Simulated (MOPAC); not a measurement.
Run report: C2H5NOSi, ts check calculation (part 1 of 2)

System: C2H5NOSi, SMILES NC1=C[SiH2]O1.
Method: PM7, closed shell, dispersion built in (MOPAC 23.2.5).

The geometry was optimised with PM7.

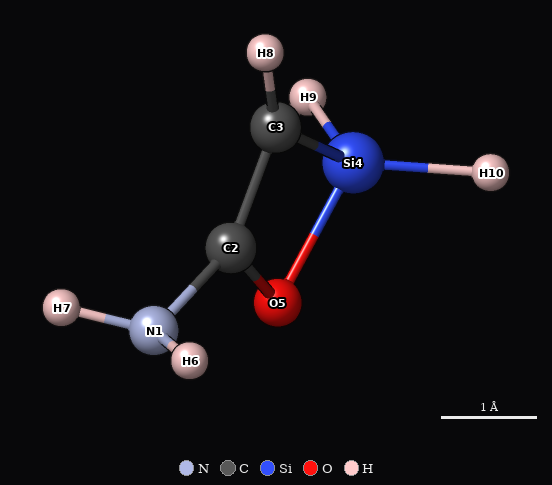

**Figure 1.** The structure (ball-and-stick view, seen at an oblique angle; atoms are numbered from 1 in the order of the input).

Key numbers

```tsv
quantity	value
outcome	converged
heat of formation	−25.59 kcal/mol
basis functions	30
hardware	1 thread of Arm Neoverse V1, 24 GiB of memory available, shared host
peak memory	0.074 GiB
```

Notes

MOPAC's energies along a path are heats of formation.

Input (job.mop)
```
PM7 FORCETS AUX(PRECISION=9) THREADS=1
C2H5NOSi ts_check
NC1=C[SiH2]O1
N 0.002750 1 0.004823 1 -0.002302 1
C 1.402133 1 0.002292 1 0.004469 1
C 2.417760 1 0.902087 1 0.006612 1
Si 3.495065 1 -0.569914 1 0.014889 1
O 1.958426 1 -1.298544 1 0.010648 1
H -0.441674 1 0.338860 1 0.834589 1
H -0.433361 1 0.334704 1 -0.845205 1
H 2.469386 1 1.964274 1 0.004032 1
H 4.277750 1 -0.843380 1 -1.176228 1
H 4.268906 1 -0.837418 1 1.213118 1
```

Command:
```bash
mopac job.mop
```

The program's output
```
MOPAC v23.2.5
PM7 CALCULATION RESULTS

 *  PM7        - The PM7 Hamiltonian to be used
 *  FORCETS    - VERIFY THAT TRANSITION STATE IS GENUINE
 *  THREADS=1  - MULTI-THREADING NOT USED
 *  AUX        - OUTPUT AUXILIARY INFORMATION
PM7 FORCETS AUX(PRECISION=9) THREADS=1
 C2H5NOSi ts_check
 NC1=C[SiH2]O1
   ATOM   CHEMICAL          X               Y               Z
  NUMBER   SYMBOL      (ANGSTROMS)     (ANGSTROMS)     (ANGSTROMS)

     1       N          0.00275000  *   0.00482300  *  -0.00230200  *
     2       C          1.40213300  *   0.00229200  *   0.00446900  *
     3       C          2.41776000  *   0.90208700  *   0.00661200  *
     4      Si          3.49506500  *  -0.56991400  *   0.01488900  *
     5       O          1.95842600  *  -1.29854400  *   0.01064800  *
     6       H         -0.44167400  *   0.33886000  *   0.83458900  *
     7       H         -0.43336100  *   0.33470400  *  -0.84520500  *
     8       H          2.46938600  *   1.96427400  *   0.00403200  *
     9       H          4.27775000  *  -0.84338000  *  -1.17622800  *
    10       H          4.26890600  *  -0.83741800  *   1.21311800  *

          CARTESIAN COORDINATES

    NO.       ATOM           X           Y           Z

     1         N          0.0028      0.0048     -0.0023
     2         C          1.4021      0.0023      0.0045
     3         C          2.4178      0.9021      0.0066
     4        Si          3.4951     -0.5699      0.0149
     5         O          1.9584     -1.2985      0.0106
     6         H         -0.4417      0.3389      0.8346
     7         H         -0.4334      0.3347     -0.8452
     8         H          2.4694      1.9643      0.0040
     9         H          4.2778     -0.8434     -1.1762
    10         H          4.2689     -0.8374      1.2131

           Empirical Formula: C2 H5 N O Si  =    10 atoms

      MOLECULAR POINT GROUP   :   Cs

      RHF CALCULATION, NO. OF DOUBLY OCCUPIED LEVELS = 14

          HEAT OF FORMATION =     -25.585803 KCALS/MOLE
 DIPOLE           X         Y         Z       TOTAL
 POINT-CHG.     0.939     2.105    -0.003     2.305
 HYBRID        -1.138     0.224    -0.005     1.159
 SUM           -0.199     2.329    -0.008     2.337

          GRADIENT NORM =   0.07838

          ORIENTATION OF MOLECULE IN FORCE CALCULATION

    NO.       ATOM         X         Y         Z

     1          N       0.0028    0.0048   -0.0023
     2          C       1.4021    0.0023    0.0045
     3          C       2.4178    0.9021    0.0066
     4         Si       3.4951   -0.5699    0.0149
     5          O       1.9584   -1.2985    0.0106
     6          H      -0.4417    0.3389    0.8346
     7          H      -0.4334    0.3347   -0.8452
     8          H       2.4694    1.9643    0.0040
     9          H       4.2778   -0.8434   -1.1762
    10          H       4.2689   -0.8374    1.2131

    FIRST DERIVATIVES WILL BE USED IN THE CALCULATION OF SECOND DERIVATIVES

          ESTIMATED TIME TO COMPLETE CALCULATION =        0.00 SECONDS
 STEP:   1 TIME =     0.00 SECS, INTEGRAL =      0.00 TIME LEFT: 172800.00
 STEP:   2 TIME =     0.01 SECS, INTEGRAL =      0.01 TIME LEFT: 172799.99
 STEP:   3 TIME =     0.01 SECS, INTEGRAL =      0.02 TIME LEFT: 172799.98
 STEP:   4 TIME =     0.01 SECS, INTEGRAL =      0.02 TIME LEFT: 172799.98
 STEP:   5 TIME =     0.01 SECS, INTEGRAL =      0.03 TIME LEFT: 172799.97
 STEP:   6 TIME =     0.01 SECS, INTEGRAL =      0.04 TIME LEFT: 172799.96
 STEP:   7 TIME =     0.00 SECS, INTEGRAL =      0.04 TIME LEFT: 172799.96
 STEP:   8 TIME =     0.01 SECS, INTEGRAL =      0.05 TIME LEFT: 172799.95
 STEP:   9 TIME =     0.01 SECS, INTEGRAL =      0.05 TIME LEFT: 172799.95
 STEP:  10 TIME =     0.01 SECS, INTEGRAL =      0.06 TIME LEFT: 172799.94
 STEP:  11 TIME =     0.01 SECS, INTEGRAL =      0.07 TIME LEFT: 172799.93
 STEP:  12 TIME =     0.01 SECS, INTEGRAL =      0.08 TIME LEFT: 172799.92
 STEP:  13 TIME =     0.00 SECS, INTEGRAL =      0.08 TIME LEFT: 172799.92
 STEP:  14 TIME =     0.01 SECS, INTEGRAL =      0.09 TIME LEFT: 172799.91
 STEP:  15 TIME =     0.01 SECS, INTEGRAL =      0.09 TIME LEFT: 172799.91
 STEP:  16 TIME =     0.01 SECS, INTEGRAL =      0.10 TIME LEFT: 172799.90
 STEP:  17 TIME =     0.01 SECS, INTEGRAL =      0.11 TIME LEFT: 172799.89
 STEP:  18 TIME =     0.00 SECS, INTEGRAL =      0.11 TIME LEFT: 172799.89
 STEP:  19 TIME =     0.01 SECS, INTEGRAL =      0.12 TIME LEFT: 172799.88
 STEP:  20 TIME =     0.01 SECS, INTEGRAL =      0.12 TIME LEFT: 172799.88
 STEP:  21 TIME =     0.01 SECS, INTEGRAL =      0.13 TIME LEFT: 172799.87
 STEP:  22 TIME =     0.00 SECS, INTEGRAL =      0.13 TIME LEFT: 172799.87
 STEP:  23 TIME =     0.01 SECS, INTEGRAL =      0.14 TIME LEFT: 172799.86
 STEP:  24 TIME =     0.01 SECS, INTEGRAL =      0.15 TIME LEFT: 172799.85
 STEP:  25 TIME =     0.00 SECS, INTEGRAL =      0.15 TIME LEFT: 172799.85
 STEP:  26 TIME =     0.00 SECS, INTEGRAL =      0.15 TIME LEFT: 172799.85
 STEP:  27 TIME =     0.01 SECS, INTEGRAL =      0.16 TIME LEFT: 172799.84
 STEP:  28 TIME =     0.01 SECS, INTEGRAL =      0.16 TIME LEFT: 172799.84
 STEP:  29 TIME =     0.00 SECS, INTEGRAL =      0.16 TIME LEFT: 172799.84
 STEP:  30 TIME =     0.01 SECS, INTEGRAL =      0.17 TIME LEFT: 172799.83

(To convert to Hartree/Bohr^2, multiply by (10^(-21) x N x a0^2)/(4.184 x 627.51) =  0.0642)

           FORCE MATRIX IN MILLIDYNES/ANGSTROM

                  N  1       C  2       C  3      Si  4       O  5       H  6
 ------------------------------------------------------------------------------
     N    1  11.913061
     C    2   5.777787  17.558203
     C    3   0.817903   8.736739  14.444112
    Si    4   0.138397   2.074195   2.385934   9.039398
     O    5   1.010614   3.701425   1.922909   3.258384   7.415101
     H    6   3.800354   0.994167   0.061176   0.039462   0.086415   4.520769
     H    7   3.799786   0.994543   0.061307   0.039132   0.086349   0.606178
     H    8   0.042716   0.666036   3.701719   0.373433   0.137634   0.014118
     H    9   0.015679   0.062049   0.190429   2.936830   0.215898   0.003860
     H   10   0.015718   0.061819   0.190321   2.937118   0.215724   0.003687

                  H  7       H  8       H  9       H 10
 ------------------------------------------------------
     H    7   4.520632
     H    8   0.013922   4.386066
     H    9   0.003680   0.010341   3.115427
     H   10   0.003787   0.010308   0.162356   3.115369

          MOLECULAR WEIGHT =   87.15

          ROTATIONAL CONSTANTS IN CM(-1)

          A =    0.37627237   B =    0.10925165   C =    0.08848020

           PRINCIPAL MOMENTS OF INERTIA IN UNITS OF 10**(-40)*GRAM-CM**2

          A =       74.3949   B =      256.2227   C =      316.3730

          HEAT OF FORMATION =     -25.585803 KCALS/MOLE

          ZERO POINT ENERGY      40.560 KCAL/MOL

         NOTE: SYSTEM IS NOT A GROUND STATE, THEREFORE ZERO POINT
         ENERGY IS NOT MEANINGFULL. ZERO POINT ENERGY PRINTED
         DOES NOT INCLUDE THE  4 IMAGINARY FREQUENCIES

                         Atoms used in the FORCETS calculation

             1     N   0.00275000 +1   0.00482300 +1  -0.00230200 +1
             2     C   1.40213300 +1   0.00229200 +1   0.00446900 +1
             3     C   2.41776000 +1   0.90208700 +1   0.00661200 +1
             4    Si   3.49506500 +1  -0.56991400 +1   0.01488900 +1
             5     O   1.95842600 +1  -1.29854400 +1   0.01064800 +1
             6     H  -0.44167400 +1   0.33886000 +1   0.83458900 +1
             7     H  -0.43336100 +1   0.33470400 +1  -0.84520500 +1
             8     H   2.46938600 +1   1.96427400 +1   0.00403200 +1
             9     H   4.27775000 +1  -0.84338000 +1  -1.17622800 +1
            10     H   4.26890600 +1  -0.83741800 +1   1.21311800 +1

           NORMAL COORDINATE ANALYSIS (Total motion = 1 Angstrom)

   Root No.       1         2         3         4         5         6         7         8

                 1 A"      2 ????    3 ????    4 ????    5 ????    6 ????    7 ????    2 A"

                -352.9     -13.2     -11.3      -7.5       1.4       2.6       7.5     177.4

   x  N    1   -0.0001   -0.0014    0.0239   -0.0104    0.0169    0.0943   -0.0030    0.0004
   y  N    1    0.0000   -0.0779    0.0703   -0.0059    0.1143   -0.0209   -0.0009   -0.0002
   z  N    1    0.0289   -0.0862   -0.0814    0.0826    0.0038    0.0413    0.0551   -0.0655
   x  C    2    0.0002   -0.0014    0.0235   -0.0103    0.0168    0.0944   -0.0031   -0.0001
   y  C    2   -0.0000   -0.0225    0.0186   -0.0016    0.1027   -0.0163   -0.0011    0.0001
   z  C    2   -0.0031   -0.0284   -0.0251    0.0532    0.0029    0.0185    0.0712    0.0378
   x  C    3    0.0001   -0.0371    0.0568   -0.0127    0.0241    0.0916   -0.0034   -0.0001
   y  C    3    0.0001    0.0176   -0.0190    0.0014    0.0944   -0.0131   -0.0009    0.0002
   z  C    3    0.0168    0.0082    0.0050   -0.0473    0.0028   -0.0009    0.1533    0.0600
   x Si    4    0.0001    0.0207    0.0019   -0.0085    0.0121    0.0964   -0.0030    0.0002
   y Si    4   -0.0000    0.0603   -0.0588    0.0050    0.0857   -0.0096   -0.0012   -0.0001
   z Si    4    0.0015    0.0617    0.0663    0.0597    0.0012   -0.0136    0.0508   -0.0383
   x  O    5    0.0001    0.0496   -0.0249   -0.0066    0.0062    0.0987   -0.0028   -0.0003
   y  O    5   -0.0001   -0.0005   -0.0019    0.0004    0.0982   -0.0145   -0.0014    0.0002
   z  O    5   -0.0248    0.0023    0.0128    0.1558    0.0016    0.0136   -0.0241    0.0774
   x  H    6    0.0266   -0.0487    0.0027    0.0063    0.0199    0.1068   -0.0128   -0.0674
   y  H    6    0.4084   -0.0876    0.0979    0.0653    0.1165   -0.0215   -0.0673    0.0294
   z  H    6   -0.1192   -0.1074   -0.1037    0.0629    0.0044    0.0482    0.0764   -0.1141
   x  H    7   -0.0244    0.0208    0.0699   -0.0291    0.0188    0.0794    0.0064    0.0688
   y  H    7   -0.4072   -0.1009    0.0752   -0.0805    0.1180   -0.0238    0.0649   -0.0294
   z  H    7   -0.1171   -0.1068   -0.1033    0.0631    0.0043    0.0480    0.0761   -0.1132
   x  H    8    0.0002   -0.0789    0.0962   -0.0157    0.0327    0.0882   -0.0037   -0.0002
   y  H    8    0.0001    0.0197   -0.0209    0.0013    0.0940   -0.0129   -0.0007    0.0002
   z  H    8    0.0252    0.0040   -0.0055   -0.1411    0.0035   -0.0052    0.2361    0.0796
   x  H    9    0.0098    0.0815    0.0403   -0.0324    0.0093    0.0780    0.0109   -0.1260
   y  H    9    0.0222    0.0840   -0.1029   -0.0989    0.0803   -0.0109    0.0934    0.0356
   z  H    9    0.0026    0.0962    0.1016    0.0678    0.0005   -0.0254    0.0382   -0.1307
   x  H   10   -0.0098   -0.0187   -0.0569    0.0170    0.0108    0.1167   -0.0168    0.1270
   y  H   10   -0.0223    0.0988   -0.0728    0.1140    0.0788   -0.0034   -0.0958   -0.0366
   z  H   10    0.0028    0.0958    0.1012    0.0675    0.0005   -0.0253    0.0385   -0.1296

   Root No.       9        10        11        12        13        14        15        16

                 1 A'      2 A'      3 A"      3 A'      4 A"      5 A"      4 A'      5 A'

                 356.6     509.8     511.4     554.5     572.5     622.0     696.5     702.7

   x  N    1    0.0234    0.0634    0.0016   -0.0653   -0.0001   -0.0000   -0.0085    0.0182
   y  N    1   -0.0607    0.0880    0.0018    0.0594    0.0001    0.0001   -0.0134   -0.0030
   z  N    1    0.0002    0.0003   -0.0132   -0.0006   -0.0027    0.0003    0.0000    0.0001
   x  C    2    0.0072    0.0099   -0.0002   -0.0733   -0.0004   -0.0002   -0.0030    0.0118
   y  C    2    0.0724   -0.0214   -0.0002    0.0047    0.0002    0.0001    0.0081   -0.0402
   z  C    2   -0.0003   -0.0030    0.1111   -0.0003    0.0540    0.0410    0.0000    0.0001
   x  C    3    0.0371   -0.0117   -0.0001   -0.0326    0.0001    0.0000    0.0540    0.0511
   y  C    3    0.0373   -0.0042   -0.0001   -0.0463   -0.0001   -0.0001   -0.0455   -0.0547
   z  C    3    0.0001    0.0004   -0.0135    0.0001   -0.0368   -0.0250    0.0003    0.0002
   x Si    4   -0.0163   -0.0357   -0.0008    0.0808    0.0001   -0.0001    0.0029    0.0228
   y Si    4   -0.0244    0.0127    0.0003   -0.0189   -0.0001    0.0001    0.0076    0.0704
   z Si    4    0.0000    0.0004   -0.0220    0.0003    0.0070    0.0369    0.0000   -0.0001
   x  O    5   -0.0191    0.0203    0.0005    0.0065    0.0001    0.0002   -0.0575   -0.0899
   y  O    5    0.0495   -0.0571   -0.0014    0.0406    0.0001   -0.0001   -0.0077   -0.0095
   z  O    5   -0.0003    0.0009   -0.0256   -0.0000   -0.0051   -0.0505   -0.0003   -0.0003
   x  H    6   -0.0671   -0.0604   -0.1175   -0.1504   -0.0559   -0.0431   -0.0117   -0.0024
   y  H    6   -0.2417   -0.2606   -0.0104   -0.1747   -0.0078   -0.0071   -0.0102   -0.0645
   z  H    6    0.0121    0.0404   -0.0780    0.0237   -0.0321   -0.0224   -0.0022    0.0065
   x  H    7   -0.0669   -0.0661    0.1160   -0.1497    0.0558    0.0432   -0.0116   -0.0024
   y  H    7   -0.2425   -0.2626   -0.0010   -0.1763    0.0073    0.0065   -0.0101   -0.0646
   z  H    7   -0.0119   -0.0364   -0.0785   -0.0252   -0.0316   -0.0221    0.0021   -0.0063
   x  H    8    0.0875   -0.0610   -0.0012   -0.0180    0.0006    0.0002    0.1533    0.0251
   y  H    8    0.0345    0.0006    0.0000   -0.0469   -0.0005   -0.0003   -0.0487   -0.0504
   z  H    8    0.0004    0.0003   -0.0254    0.0008   -0.1709   -0.1087    0.0006    0.0006
   x  H    9   -0.0249   -0.0045    0.1310    0.0667    0.0574   -0.2784    0.1065   -0.1149
   y  H    9   -0.0599    0.0807   -0.1841   -0.0274    0.2905   -0.0831    0.3051   -0.2284
   z  H    9    0.0025    0.0046    0.1125   -0.0063   -0.0237   -0.1340    0.0002   -0.0208
   x  H   10   -0.0250    0.0028   -0.1324    0.0656   -0.0570    0.2793    0.1072   -0.1155
   y  H   10   -0.0601    0.0703    0.1879   -0.0249   -0.2905    0.0815    0.3053   -0.2294
   z  H   10   -0.0023   -0.0111    0.1103    0.0081   -0.0226   -0.1325   -0.0013    0.0212

   Root No.      17        18        19        20        21        22        23        24

                 6 A'      7 A'      6 A"      8 A'      9 A'      7 A"     10 A'     11 A'

                 814.5     832.8     870.9    1034.9    1103.5    1233.8    1298.8    1635.6
```

Run time: the MOPAC run behind this (10 atoms in its input) took 0.22 s on one thread of Arm Neoverse V1. The machine was shared with other jobs, which can slow a run.
